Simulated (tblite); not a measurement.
# Run report: B$_{2}$H$_{5}$Cl, saddle-point search

B$_{2}$H$_{5}$Cl (diborane mono Cl), computed with GFN2-xTB saddle search (eigenvector following) and harmonic vibrations, gas phase (tblite 0.8.0).

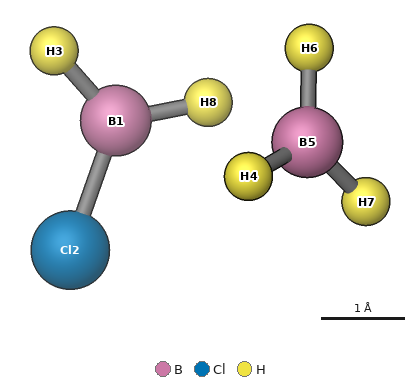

Figure 1. The input geometry (ball-and-stick view, seen at a tilt; atoms are numbered from 1 in the order of the input). Bond lengths as drawn: B–Cl 1.67 Å and B–H 1.16 to 1.17 Å.

Summary

```json
{"quantity": "outcome", "value": "converged"}
{"quantity": "total energy", "value": "−260.4056 eV"}
{"quantity": "point group", "value": "C1"}
{"quantity": "hardware", "value": "1 CPU thread, shared host"}
{"quantity": "wall time", "value": "2 s"}
{"quantity": "peak memory", "value": "0.19 GiB"}
```

Input file
```
{"job": {"xc": "GFN2-xTB", "basis": "xTB", "kind": "saddle"}, "charge": 0, "multiplicity": 1}
B     -1.183396    -0.736577     0.830830
Cl    -0.429509    -0.877193     2.316348
H     -2.185697    -0.134681     0.755372
H      1.195144     1.674425    -0.246361
B      1.120050     0.746702    -0.945775
H      0.250902     0.671738    -1.715399
H      1.932049    -0.084642    -0.896757
H     -0.699543    -1.259771    -0.098257
```

The first line tells a small driver script what to run in tblite; the rest is the geometry in Å.

Launched with:
```bash
OMP_NUM_THREADS=1 python <driver script> task.json out
```

Output
```
step      E/eV     max force
  0    -260.38665   0.0497
  1    -260.39428   0.0935
  2    -260.38916   0.0452
  3    -260.39289   0.0452
  4    -260.39608   0.1227
  5    -260.39423   0.0380
  6    -260.39617   0.0429
  7    -260.39770   0.0622
  8    -260.39890   0.0741
  9    -260.39989   0.0742
 10    -260.40071   0.0653
 11    -260.40155   0.0382
 12    -260.40154   0.0997
 13    -260.40182   0.0185
 14    -260.40216   0.0314
 15    -260.40251   0.0424
 16    -260.40304   0.0194
 17    -260.40337   0.0645
 18    -260.40333   0.0064
 19    -260.40366   0.0209
 20    -260.40347   0.0037
 21    -260.33164   1.0020
 22    -260.39927   0.2081
 23    -260.40158   0.0320
 24    -260.40174   0.0059
 25    -260.40194   0.0150
 26    -260.40212   0.0206
 27    -260.40203   0.0985
 28    -260.40215   0.0217
 29    -260.40238   0.0181
 30    -260.40268   0.0455
 31    -260.40252   0.0030
 32    -260.33523   0.9713
 33    -260.39890   0.1946
 34    -260.40100   0.0291
 35    -260.40117   0.0140
 36    -260.40130   0.0419
 37    -260.40126   0.0145
 38    -260.40127   0.0055
 39    -260.40135   0.0468
 40    -260.40129   0.0064
 41    -260.40139   0.0096
 42    -260.40154   0.0094
 43    -260.40169   0.0046
 44    -260.40190   0.0145
 45    -260.40214   0.0172
 46    -260.40240   0.0167
 47    -260.40274   0.0272
 48    -260.40319   0.0166
 49    -260.40356   0.0545
 50    -260.40344   0.0059
 51    -260.40376   0.0172
 52    -260.40409   0.0215
 53    -260.40447   0.0108
 54    -260.40488   0.0355
 55    -260.40467   0.0041
 56    -260.40495   0.0114
 57    -260.40522   0.0142
 58    -260.40549   0.0072
 59    -260.40581   0.0226
 60    -260.40563   0.0033
lowest wavenumbers (cm-1): -62.6 37.6 74.3 94.0 176.0 196.0
```

Trajectory as extended XYZ (Å, eV, eV/Å), 12 frames, from step=0 to step=60
```
8
Properties=species:S:1:pos:R:3:forces:R:3 step=0 energy=-260.38665
B    -1.1834   -0.7366    0.8308   -0.0060  -0.0110   0.0250
Cl   -0.4295   -0.8772    2.3163    0.0040   0.0220  -0.0160
H    -2.1857   -0.1347    0.7554    0.0010   0.0030   0.0040
H     1.1951    1.6744   -0.2464   -0.0140  -0.0050   0.0270
B     1.1200    0.7467   -0.9458    0.0040   0.0050   0.0100
H     0.2509    0.6717   -1.7154    0.0030   0.0230  -0.0440
H     1.9320   -0.0846   -0.8968    0.0220  -0.0120  -0.0090
H    -0.6995   -1.2598   -0.0983   -0.0140  -0.0260   0.0040
8
Properties=species:S:1:pos:R:3:forces:R:3 step=5 energy=-260.39423
B    -1.1872   -0.7303    0.8352   -0.0070   0.0010   0.0130
Cl   -0.4073   -0.8185    2.3103    0.0080   0.0160  -0.0040
H    -2.1992   -0.1447    0.7592    0.0010   0.0010   0.0030
H     1.1386    1.5979   -0.1654   -0.0120  -0.0360  -0.0020
B     1.1209    0.7346   -0.9487    0.0110   0.0140   0.0170
H     0.2838    0.7044   -1.7570    0.0060   0.0160  -0.0200
H     1.9611   -0.0714   -0.9464   -0.0030   0.0070   0.0010
H    -0.7107   -1.2719   -0.0873   -0.0030  -0.0190  -0.0080
8
Properties=species:S:1:pos:R:3:forces:R:3 step=10 energy=-260.40071
B    -1.1695   -0.7038    0.8349   -0.0010   0.0030   0.0010
Cl   -0.3367   -0.8074    2.2793    0.0020   0.0050  -0.0040
H    -2.1668   -0.0898    0.7939    0.0050  -0.0040   0.0020
H     0.9647    1.4901   -0.0900   -0.0050  -0.0480  -0.0440
B     1.0986    0.7081   -0.9464   -0.0170   0.0260   0.0080
H     0.3701    0.7136   -1.8569    0.0310   0.0080   0.0340
H     1.9851   -0.0464   -0.9112   -0.0140   0.0080   0.0030
H    -0.7456   -1.2644   -0.1036   -0.0010   0.0010   0.0010
8
Properties=species:S:1:pos:R:3:forces:R:3 step=16 energy=-260.40304
B    -1.1643   -0.6912    0.8176    0.0010   0.0000   0.0020
Cl   -0.1843   -0.8705    2.1592   -0.0080   0.0000  -0.0130
H    -2.1091   -0.0011    0.8889    0.0110  -0.0070   0.0010
H     0.7966    1.5144   -0.1358    0.0030  -0.0130  -0.0140
B     1.0833    0.7028   -0.9221    0.0000   0.0000   0.0000
H     0.4859    0.6279   -1.9195    0.0110   0.0000   0.0160
H     1.9893   -0.0027   -0.7273   -0.0140   0.0120  -0.0010
H    -0.8973   -1.2796   -0.1611   -0.0040   0.0060   0.0100
8
Properties=species:S:1:pos:R:3:forces:R:3 step=21 energy=-260.33164
B    -1.1284   -0.7140    0.7976    0.0050  -0.0040  -0.0160
Cl   -0.1837   -0.8929    2.1653   -0.0250   0.0020  -0.0380
H    -2.0978   -0.0552    0.8558    0.0380  -0.0290  -0.0030
H     1.0274    1.4617   -0.0079    0.0520  -0.6100  -0.7870
B     1.0893    0.7200   -0.9611    0.0220   0.0140  -0.0050
H     0.3232    0.8650   -1.8841    0.6300  -0.1190   0.7550
H     1.9419   -0.1351   -1.0074   -0.7020   0.7140   0.0370
H    -0.8102   -1.2689   -0.1881   -0.0200   0.0330   0.0570
8
Properties=species:S:1:pos:R:3:forces:R:3 step=27 energy=-260.40203
B    -1.1384   -0.7056    0.8014   -0.0150  -0.0020  -0.0320
Cl   -0.1236   -0.9759    2.1024   -0.0230   0.0030  -0.0340
H    -2.0648    0.0039    0.9384    0.0630  -0.0500  -0.0170
H     0.9181    1.4612   -0.0770    0.0060  -0.0270  -0.0380
B     1.0951    0.7197   -0.9603   -0.0050   0.0040   0.0020
H     0.4182    0.7764   -1.9081    0.0260  -0.0030   0.0370
H     1.9704   -0.0481   -0.9104   -0.0290   0.0270   0.0010
H    -0.9133   -1.2511   -0.2161   -0.0240   0.0490   0.0820
8
Properties=species:S:1:pos:R:3:forces:R:3 step=32 energy=-260.33523
B    -1.1052   -0.7304    0.7811    0.0000  -0.0040  -0.0290
Cl   -0.1410   -0.9720    2.1254   -0.0260   0.0030  -0.0380
H    -2.0829   -0.0890    0.8887    0.0530  -0.0380  -0.0110
H     1.1903    1.3655    0.0266   -0.0680  -0.5000  -0.8270
B     1.1043    0.7390   -1.0024    0.0170   0.0140  -0.0080
H     0.2602    1.0323   -1.8140    0.6780  -0.2350   0.6490
H     1.8872   -0.1494   -1.2353   -0.6260   0.7190   0.1860
H    -0.7905   -1.2240   -0.2390   -0.0270   0.0420   0.0790
8
Properties=species:S:1:pos:R:3:forces:R:3 step=38 energy=-260.40127
B    -1.1030   -0.7296    0.7696    0.0020  -0.0030   0.0000
Cl   -0.1099   -0.9974    2.0859   -0.0010   0.0010  -0.0040
H    -2.0424   -0.0408    0.8949   -0.0010   0.0020   0.0010
H     1.1598    1.3776   -0.0151   -0.0010  -0.0020  -0.0050
B     1.1008    0.7409   -0.9889    0.0010   0.0010   0.0010
H     0.2842    0.9761   -1.7853    0.0030  -0.0010   0.0030
H     1.8817   -0.1004   -1.1828   -0.0010   0.0030   0.0020
H    -0.8488   -1.2545   -0.2473   -0.0030  -0.0010   0.0020
8
Properties=species:S:1:pos:R:3:forces:R:3 step=43 energy=-260.40169
B    -1.1027   -0.7226    0.7778    0.0000   0.0000   0.0000
Cl   -0.0876   -1.0557    2.0620   -0.0010   0.0000  -0.0030
H    -2.0245   -0.0193    0.9469    0.0030  -0.0010   0.0010
H     1.0859    1.3954   -0.0322   -0.0010  -0.0020  -0.0040
B     1.0988    0.7390   -0.9947    0.0000   0.0000   0.0000
H     0.3272    0.9419   -1.8430    0.0030  -0.0020   0.0020
H     1.9067   -0.0891   -1.1240   -0.0020   0.0030   0.0020
H    -0.8815   -1.2178   -0.2617   -0.0020   0.0020   0.0020
8
Properties=species:S:1:pos:R:3:forces:R:3 step=49 energy=-260.40356
B    -1.1016   -0.7043    0.7787    0.0050  -0.0020   0.0060
Cl    0.0066   -1.1942    1.9312   -0.0270   0.0110  -0.0300
H    -1.9429    0.0548    1.0815    0.0250  -0.0210  -0.0060
H     0.8979    1.4677   -0.0989    0.0070  -0.0340  -0.0420
B     1.0913    0.7337   -0.9856    0.0010   0.0010   0.0000
H     0.4362    0.8039   -1.9481    0.0310  -0.0040   0.0430
H     1.9622   -0.0391   -0.9238   -0.0390   0.0360  -0.0010
H    -1.0273   -1.1506   -0.3040   -0.0030   0.0120   0.0290
8
Properties=species:S:1:pos:R:3:forces:R:3 step=54 energy=-260.40488
B    -1.1013   -0.6927    0.7838    0.0040  -0.0010   0.0040
Cl    0.0363   -1.2607    1.8692   -0.0170   0.0070  -0.0180
H    -1.9052    0.0779    1.1503    0.0140  -0.0120  -0.0030
H     0.8038    1.4812   -0.1411    0.0070  -0.0220  -0.0270
B     1.0891    0.7286   -0.9856    0.0000   0.0010   0.0010
H     0.4983    0.7358   -1.9902    0.0180  -0.0020   0.0280
H     1.9869    0.0004   -0.8387   -0.0250   0.0220  -0.0020
H    -1.0855   -1.0986   -0.3165   -0.0010   0.0070   0.0170
8
Properties=species:S:1:pos:R:3:forces:R:3 step=60 energy=-260.40563
B    -1.0960   -0.6834    0.7907    0.0010   0.0000   0.0000
Cl    0.0413   -1.3050    1.8450   -0.0010  -0.0010  -0.0020
H    -1.8841    0.0860    1.1903    0.0010   0.0000   0.0010
H     0.7424    1.4772   -0.1692   -0.0010  -0.0010  -0.0030
B     1.0841    0.7237   -0.9901    0.0000   0.0000   0.0000
H     0.5399    0.7046   -2.0192    0.0030  -0.0010   0.0010
H     1.9914    0.0213   -0.7942   -0.0010   0.0020   0.0010
H    -1.0967   -1.0524   -0.3222   -0.0010   0.0020   0.0010
```

Hardware: one thread of Arm Neoverse V2. The machine was shared with other jobs.
